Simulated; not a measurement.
# 3 SiF4 + 3 N2 in a periodic box: molecular dynamics, part 2 of 3

Purpose: to see how the packed molecules move, order and perhaps react. The start is relaxed first. Runs: 170 steps of 1 fs under a Langevin thermostat at 700 K; 300 steps of 1.5 fs under a Langevin thermostat at 700 K. The molecules were packed at random to 1.354 g/cm³.

DFT PBE+D3(BJ), plane waves, PAW, scalar-relativistic, no spin polarisation. The steps go on from the part before.

## Step 6: The trajectory

One step in 13; energies are changes from step 0; msd is the mean square displacement from the start, the centre of mass held:

```csv
time (fs),T (K),potential energy change (meV/atom),msd N (Å²),msd F (Å²),msd Si (Å²)
0.0,667,0.0,0.000,0.000,0.000
13.0,656,29.0,0.023,0.009,0.001
26.0,537,43.9,0.082,0.023,0.005
39.0,603,53.2,0.155,0.034,0.011
52.0,591,53.7,0.247,0.049,0.010
65.0,486,54.3,0.315,0.062,0.015
78.0,685,51.2,0.374,0.081,0.021
91.0,687,62.9,0.445,0.122,0.018
104.0,623,72.8,0.528,0.164,0.016
117.0,562,78.5,0.580,0.201,0.018
130.0,512,64.1,0.579,0.228,0.019
143.0,635,50.7,0.544,0.244,0.025
156.0,675,48.9,0.501,0.244,0.024
169.0,638,69.9,0.443,0.234,0.017
170.0,651,70.3,0.440,0.234,0.016
```

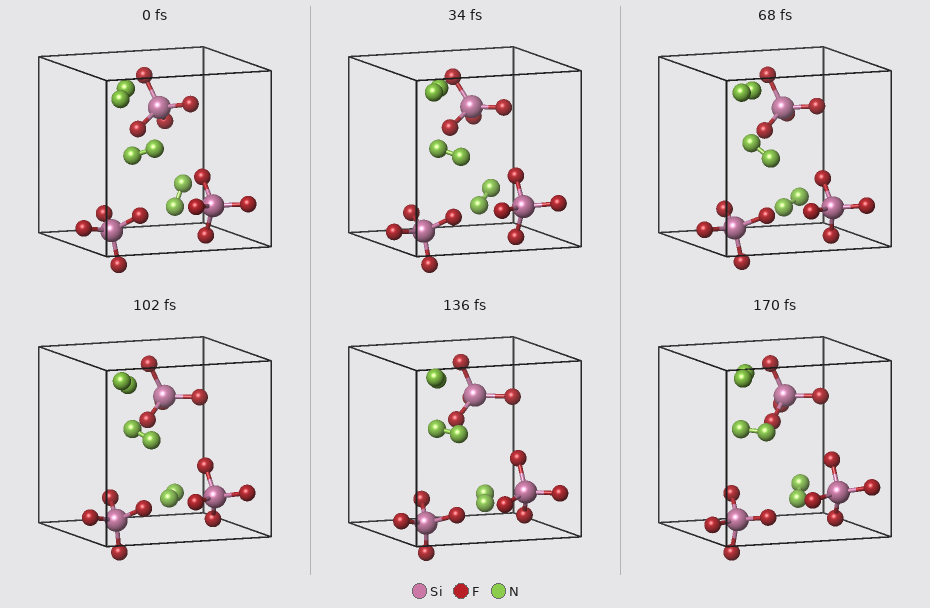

The system at six times, viewed slightly off an axis. Each atom of the cell is drawn once. Atoms are followed across the cell's faces. Sticks are the contacts of the first frame, kept unless stretched by 40 %.

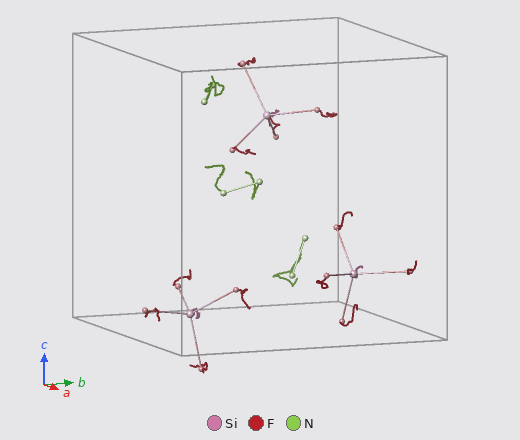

The track of every atom over the whole run, drawn from its starting place (pale balls).

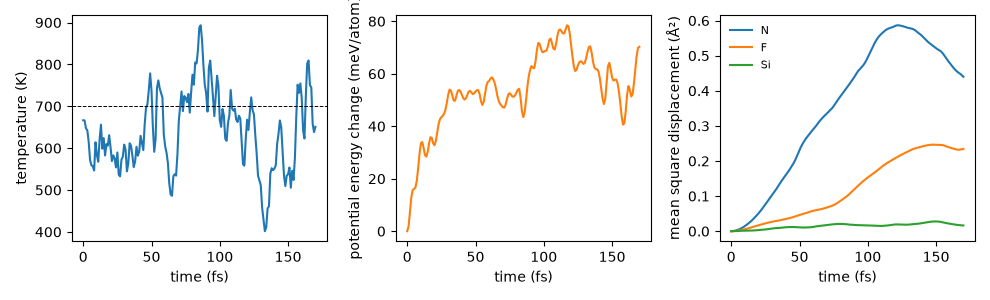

Traces against time; each panel has its own scale. The dashed line is the set temperature.

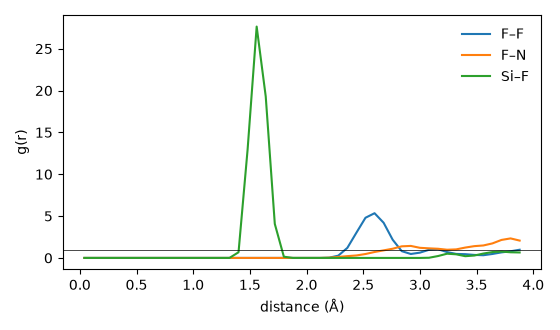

Pair distribution functions over the second half of the run, in bins of 0.08 Å, lightly smoothed, out to 3.9 Å.

First peaks of g(r) (not always the tallest), and, where a minimum follows, the mean number of second-named atoms round a first-named one up to the next minimum:

```csv
pair,peak (Å),height,minimum (Å),neighbours
F–F,2.60,5.3,2.92,3.4
F–N,2.92,1.4,-,-
Si–F,1.56,27.6,1.88,4.0
```

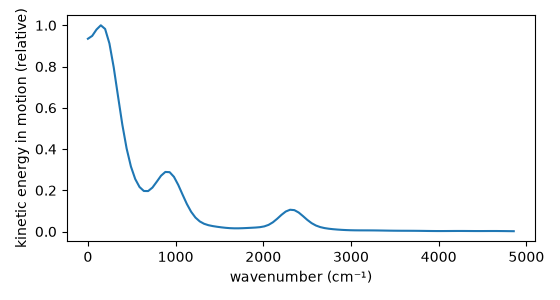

Power spectrum of the mass-weighted velocities; a run of 170 fs resolves no finer than about 390 cm⁻¹.

## Step 7: Frames from the trajectory

Extended XYZ, with forces in eV/Å:

```xyz
21
Lattice="7.862 0.000 0.000 0.000 7.862 0.000 0.000 0.000 7.862" Properties=species:S:1:pos:R:3:forces:R:3 pbc="T T T" time_fs=34.0 T=612 dE=1.0466
Si    3.830    1.778    0.344    2.812   -2.710    2.235
F     4.834    2.793    1.057   -0.563   -0.621    0.096
F     2.445    1.760    0.984   -1.861    0.719    0.601
F     4.035    1.973   -1.133   -0.370    1.143   -3.288
F     4.254    0.193    0.456    0.029    1.340    0.503
Si    1.502    5.025    5.408   -2.404   -0.467   -0.625
F     2.009    3.782    4.614    0.488   -0.377   -0.620
F     0.853    4.394    6.692    0.618    0.101    1.103
F     2.606    6.104    5.463    0.723    0.592    0.505
F     0.180    5.652    4.770    0.604    0.168   -0.419
Si    6.579    5.416    1.614   -0.218   -0.450    0.862
F     7.394    4.058    1.622    0.434    0.376    0.598
F     5.955    5.312    0.182   -0.649    0.667   -0.356
F     5.564    5.470    2.850    0.175   -0.257   -0.841
F     7.411    6.746    1.797    0.219   -0.233   -0.295
N     2.354    5.602    1.863   -0.060    0.224    0.276
N     2.791    4.853    1.188    0.070   -0.156   -0.272
N     6.372    2.520    3.971    1.524    2.044   -0.697
N     5.760    1.685    4.293   -1.506   -2.095    0.728
N    -0.444    1.047    7.269    1.239   -0.846   -0.045
N     0.474    0.419    7.233   -1.303    0.839   -0.048
21
Lattice="7.862 0.000 0.000 0.000 7.862 0.000 0.000 0.000 7.862" Properties=species:S:1:pos:R:3:forces:R:3 pbc="T T T" time_fs=68.0 T=534 dE=1.0188
Si    3.766    1.853    0.476    1.413   -0.499    1.497
F     4.870    2.935    1.113   -1.591   -2.233   -0.388
F     2.315    1.962    1.122    0.781    0.009   -0.198
F     3.866    2.156   -1.033   -0.481    0.547   -1.356
F     4.144    0.262    0.534   -0.046    1.720    0.558
Si    1.421    5.126    5.338   -1.391    1.732    2.419
F     2.003    4.007    4.472    0.413   -1.104   -1.092
F     1.042    4.550    6.792    0.389    0.001   -0.870
F     2.400    6.344    5.483    0.729   -0.121    0.007
F     0.092    5.852    4.879   -0.195   -0.566   -0.666
Si    6.519    5.409    1.553   -0.026   -0.985    0.869
F     7.349    4.042    1.588   -0.280    0.875   -0.105
F     5.780    5.626    0.205   -0.375   -0.132   -0.879
F     5.434    5.376    2.717    0.434    0.103   -0.229
F     7.484    6.632    1.712    0.275    0.265    0.354
N     2.318    5.549    1.468    1.022   -1.766   -0.556
N     2.787    4.601    1.111   -1.024    2.183    0.641
N     6.339    2.523    3.888   -2.029   -2.032    2.085
N     5.671    1.870    4.523    2.061    1.963   -2.026
N    -0.172    1.079    7.195   -2.370    2.593   -0.150
N     0.549    0.277    7.238    2.292   -2.554    0.086
21
Lattice="7.862 0.000 0.000 0.000 7.862 0.000 0.000 0.000 7.862" Properties=species:S:1:pos:R:3:forces:R:3 pbc="T T T" time_fs=102.0 T=694 dE=1.4453
Si    3.728    1.940    0.363    2.915   -2.294    1.956
F     4.920    2.769    1.007   -0.039    0.313   -0.488
F     2.454    2.182    1.189   -1.360   -0.195    0.739
F     3.435    2.210   -1.119   -0.095    0.208   -1.297
F     4.362    0.435    0.653   -1.367    1.564   -0.764
Si    1.346    5.229    5.395    1.604   -0.413    1.771
F     2.034    4.133    4.493   -0.425    0.139   -0.357
F     1.341    4.489    6.880   -0.670    1.157   -2.235
F     2.335    6.496    5.418   -0.740   -0.758    0.112
F    -0.070    5.727    4.927    0.014   -0.298    0.124
Si    6.462    5.539    1.583    0.272    0.847    1.194
F     7.350    4.251    1.538   -0.378   -0.899   -0.649
F     5.415    5.871    0.433    1.336   -0.220   -0.234
F     5.507    5.471    2.843    0.193    0.016    0.195
F     7.662    6.582    1.857   -1.405    0.248   -0.437
N     2.193    5.365    1.189   -2.350    2.109    0.644
N     3.068    4.742    1.092    2.466   -1.611   -0.183
N     6.244    2.592    4.243    0.602    0.411   -0.255
N     5.399    2.030    4.658   -0.529   -0.410    0.170
N    -0.230    0.893    6.996    3.047   -2.248    1.172
N     0.643    0.247    7.321   -3.089    2.334   -1.177
21
Lattice="7.862 0.000 0.000 0.000 7.862 0.000 0.000 0.000 7.862" Properties=species:S:1:pos:R:3:forces:R:3 pbc="T T T" time_fs=136.0 T=461 dE=1.3599
Si    3.761    1.918    0.241    2.998   -0.235    0.432
F     4.955    2.902    0.703   -0.710   -0.568   -0.738
F     2.572    2.196    1.139   -2.020    0.152    2.009
F     3.174    2.169   -1.173    0.335   -0.008   -1.157
F     4.400    0.480    0.498   -0.636    0.465   -0.460
Si    1.407    5.227    5.448    1.299    1.309    1.811
F     1.973    4.100    4.506    0.103    0.407   -0.088
F     1.285    4.604    6.943    0.196    0.358   -1.872
F     2.268    6.662    5.421   -1.022   -2.578    0.005
F    -0.056    5.621    5.129   -0.964    0.252   -0.736
Si    6.457    5.577    1.792   -1.124    1.191    0.478
F     7.223    4.268    1.411    0.094   -0.361    0.518
F     5.468    5.920    0.607    0.311   -0.155    0.120
F     5.594    5.570    3.185    1.165   -0.315   -1.569
F     7.480    6.792    1.804   -0.112   -0.320    0.541
N     2.131    5.408    1.142    1.183   -0.059    0.392
N     3.127    5.002    0.878   -1.137    0.382    0.471
N     6.093    2.530    4.500    0.679    0.597   -0.145
N     5.278    1.816    4.665   -0.612   -0.596    0.064
N    -0.326    0.909    7.230    2.812   -1.421    0.687
N     0.654    0.410    7.476   -2.840    1.503   -0.762
21
Lattice="7.862 0.000 0.000 0.000 7.862 0.000 0.000 0.000 7.862" Properties=species:S:1:pos:R:3:forces:R:3 pbc="T T T" time_fs=170.0 T=651 dE=1.4757
Si    3.704    2.004    0.380    2.397   -2.054   -1.430
F     4.926    2.977    0.592   -0.477    0.230    0.200
F     2.553    2.203    1.392   -0.625    0.145    0.545
F     3.310    1.896   -1.128   -1.294    1.507   -0.932
F     4.375    0.546    0.321   -0.175   -0.009    1.658
Si    1.336    5.261    5.417    2.839    1.561    1.132
F     2.084    4.348    4.415    0.211   -1.309   -0.595
F     1.185    4.615    6.870   -0.091    0.218   -0.711
F     2.404    6.512    5.475   -1.645   -1.037    0.350
F    -0.035    5.634    4.834   -1.247    0.485   -0.198
Si    6.470    5.705    1.774    0.828   -0.206   -0.105
F     7.034    4.244    1.573    0.758    0.185    0.091
F     5.593    5.906    0.488    0.177    0.644   -0.033
F     5.734    5.688    3.132   -1.463   -0.112    0.902
F     7.523    6.867    2.071   -0.070   -0.403   -0.867
N     2.275    5.604    1.610    0.762   -0.286   -0.363
N     3.124    5.149    1.063   -0.972    0.365    0.514
N     5.896    2.490    4.557   -2.965   -4.529    0.512
N     5.268    1.535    4.662    3.035    4.522   -0.596
N    -0.472    0.868    7.490   -1.103    0.666    0.032
N     0.496    0.365    7.410    1.119   -0.582   -0.107
```

On run 1: Against a set 700 K the second half averages 647 K with a spread of 106 K (in equilibrium 21 atoms would scatter by about 125 K, over a far longer run). Over the second half N atoms stand 0.7 Å (root mean square) from where they began, and the farthest move is 1.2 Å.

## Step 8: Run 2

300 steps of 1.5 fs under a Langevin thermostat at 700 K, starting from the last frame of an earlier run, with new velocities.

The input, input.yaml:

```yaml
accuracy: low
crystal:
  lattice:
    - [7.862224, 0.0, 0.0]
    - [0.0, 7.862224, 0.0]
    - [0.0, 0.0, 7.862224]
  atoms:
    - { symbol: Si, position: [0.47106118, 0.25491448, 0.04836175] }
    - { symbol: F, position: [0.626474, 0.37868453, 0.07535289] }
    - { symbol: F, position: [0.32476403, 0.28023041, 0.17703898] }
    - { symbol: F, position: [0.42104959, 0.24118198, -0.14343374] }
    - { symbol: F, position: [0.55643707, 0.06939597, 0.0408042] }
    - { symbol: Si, position: [0.16991978, 0.66911057, 0.68903981] }
    - { symbol: F, position: [0.26502943, 0.55295591, 0.56148858] }
    - { symbol: F, position: [0.15071568, 0.58694135, 0.87372948] }
    - { symbol: F, position: [0.30572203, 0.82823448, 0.69633684] }
    - { symbol: F, position: [-0.00445819, 0.71654575, 0.61487686] }
    - { symbol: Si, position: [0.82295487, 0.72568834, 0.22567413] }
    - { symbol: F, position: [0.89459053, 0.53984344, 0.20000321] }
    - { symbol: F, position: [0.71139976, 0.75117487, 0.06212263] }
    - { symbol: F, position: [0.72936843, 0.72345971, 0.39840186] }
    - { symbol: F, position: [0.95687837, 0.87338767, 0.26346427] }
    - { symbol: "N", position: [0.28930941, 0.71274197, 0.20477695] }
    - { symbol: "N", position: [0.39732171, 0.65493057, 0.13525087] }
    - { symbol: "N", position: [0.74996826, 0.31666868, 0.57963229] }
    - { symbol: "N", position: [0.6700326, 0.19521839, 0.59294302] }
    - { symbol: "N", position: [-0.06003889, 0.11038232, 0.9526949] }
    - { symbol: "N", position: [0.06301962, 0.04649362, 0.94245123] }
basis:
  ecutwfc: 420.0
kpoints:
  mp_grid: { grid: [1, 1, 1] }
hamiltonian:
  xc: pbe
  dispersion: d3bj
scf:
  occupations: { method: fermi_dirac, width: 0.05 }
  lower_state_search: "off"
md:
  timestep: 1.5
  n_steps: 300
  ensemble: nvt_langevin
  temperature: 700.0
  initial_velocities: maxwell_boltzmann
  seed: 121384
  friction: 0.05
```

Started as:

```sh
$ dft run input.yaml --threads 1 --pin off --max-ram 3072MiB --backend cpu --events-out ev --progress --plain --runs-dir out
```

What it wrote, cut to the lines that bear on the results:

```text
Warning: md: disabling space-group detection — thermal motion breaks the input geometry's symmetry, so no spatial operation reduces the k-mesh or symmetrises the density; time reversal is kept, so that k and −k are solved as one point where they differ and the mesh holds both, and exact [...]
Warning: RAYON_NUM_THREADS=1 ignored (pool sized by the plan → 1); use --threads N
[...]
Pseudopotentials: kind: paw
Pseudopotential: Si, paw, valence charge 4, recommended cutoff 420 eV (normal), Si.paw
Pseudopotential: F, paw, valence charge 7, recommended cutoff 420 eV (normal), F.paw
[...]
md step     2: t =     3.00 fs  T =   755.3 K  F+E_penalty+E_count = -13925.19837509 eV  E_kin = 2.050346 eV  (9 SCF iters)
[...]
md step     4: t =     6.00 fs  T =   732.8 K  F+E_penalty+E_count = -13925.14292779 eV  E_kin = 1.989122 eV  (8 SCF iters)
[...]
md step     6: t =     9.00 fs  T =   629.8 K  F+E_penalty+E_count = -13925.31109539 eV  E_kin = 1.709496 eV  (7 SCF iters)
[...]
md step     8: t =    12.00 fs  T =   654.7 K  F+E_penalty+E_count = -13925.47562155 eV  E_kin = 1.777088 eV  (7 SCF iters)
md step     9: t =    13.50 fs  T =   783.2 K  F+E_penalty+E_count = -13925.60672993 eV  E_kin = 2.126038 eV  (8 SCF iters)
```

## Step 9: More of the same log: dynamics from the last frame of the run before

The log, continued, cut to the lines that bear on the results:

```text
md step    10: t =    15.00 fs  T =   889.7 K  F+E_penalty+E_count = -13925.74488774 eV  E_kin = 2.415162 eV  (9 SCF iters)
[...]
md step    24: t =    36.00 fs  T =   897.6 K  F+E_penalty+E_count = -13925.62091312 eV  E_kin = 2.436391 eV  (8 SCF iters)
[...]
md step    38: t =    57.00 fs  T =   595.5 K  F+E_penalty+E_count = -13925.54999149 eV  E_kin = 1.616353 eV  (8 SCF iters)
[...]
  atom   3  F      1.30865891     0.03884857    -1.28373139
  atom   4  F      0.85497954     0.26198825     0.77488648
  atom   5  F      0.33447731     0.22331351    -0.35307135
  atom   6  Si     0.58684242     0.26690469    -1.37913971
  atom   7  F      0.13419962     1.01638748     0.49865929
  atom   8  F      0.21659801     0.29508294     0.94309942
[...]
--- MD trajectory: 300 steps, t = 0.0 → 450.0 fs ---
  final state: T = 739.9 K   F+E_penalty+E_count = -13925.53483267 eV   E_kin = 2.008473 eV
```

Wall time 14 min (1 thread of an x86-64 CPU, shared host); peak memory 0.53 GiB.

## Step 10: The trajectory

The trajectory, every 22 steps (energies from step 0); msd is the mean square displacement from the start, the centre of mass held:

```csv
time (fs),T (K),potential energy change (meV/atom),msd N (Å²),msd F (Å²),msd Si (Å²)
0.0,667,0.0,0.000,0.000,0.000
33.0,780,-26.8,0.090,0.048,0.018
66.0,626,-24.5,0.264,0.095,0.028
99.0,821,-21.1,0.475,0.109,0.037
132.0,593,-16.9,0.670,0.121,0.053
165.0,684,-13.3,0.907,0.133,0.040
198.0,714,-7.9,1.160,0.183,0.047
231.0,807,-1.9,1.284,0.191,0.091
264.0,785,3.8,1.181,0.196,0.072
297.0,830,-5.5,0.984,0.235,0.116
330.0,631,-4.3,1.014,0.243,0.099
363.0,671,-7.4,1.147,0.220,0.075
396.0,751,-12.7,1.069,0.190,0.089
429.0,733,-36.2,1.099,0.194,0.097
450.0,740,-15.6,1.153,0.190,0.106
```

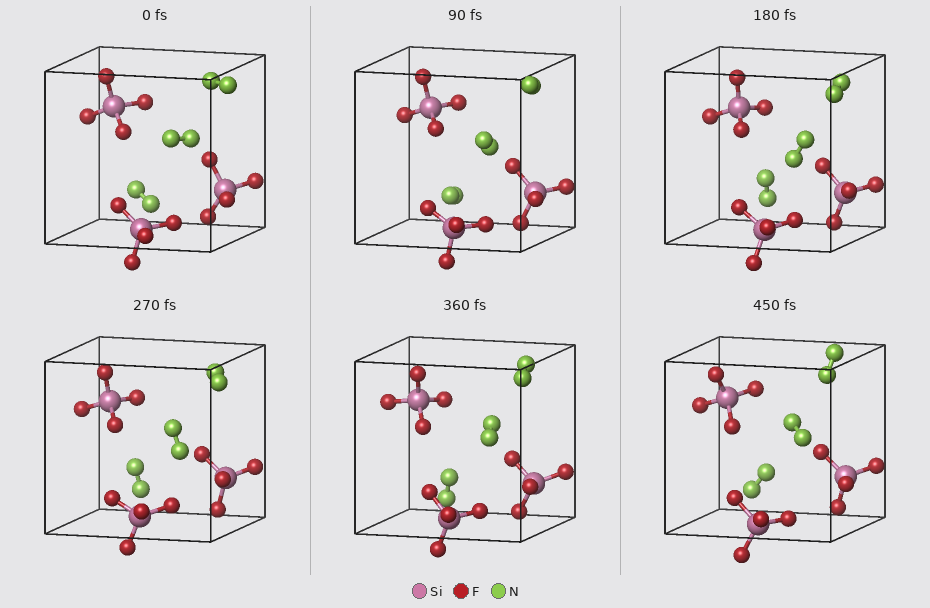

Six frames of the run, seen slightly off an axis. Each atom of the cell is drawn once. Atoms are followed across the cell's faces. Sticks are the contacts of the first frame, kept unless stretched by 40 %.

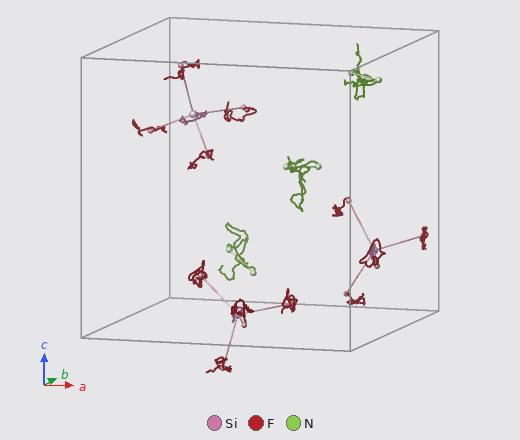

The track of every atom over the whole run, drawn from its starting place (pale balls).

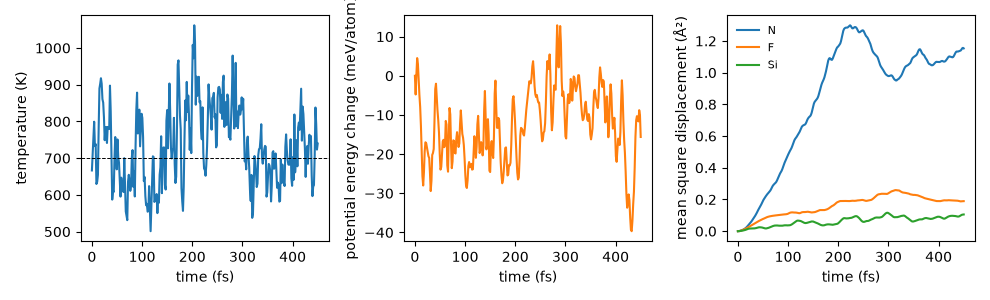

Time series of the run, each on its own scale. The dashed line is the set temperature.

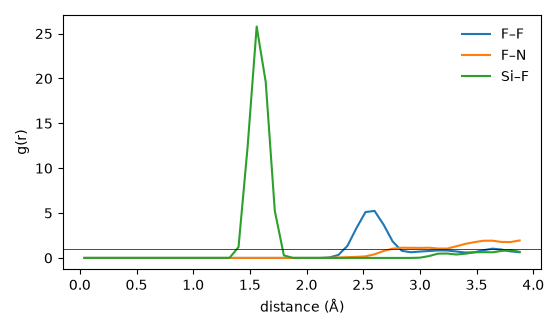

Pair distribution functions over the second half of the run, in bins of 0.08 Å, lightly smoothed, out to 3.9 Å.

First peaks of g(r) (not always the tallest), and, where a minimum follows, the mean number of second-named atoms round a first-named one up to the next minimum:

```csv
pair,peak (Å),height,minimum (Å),neighbours
F–F,2.60,5.2,2.92,3.4
F–N,2.84,1.1,-,-
Si–F,1.56,25.8,1.88,4.0
```

[end of part 2 of 3]
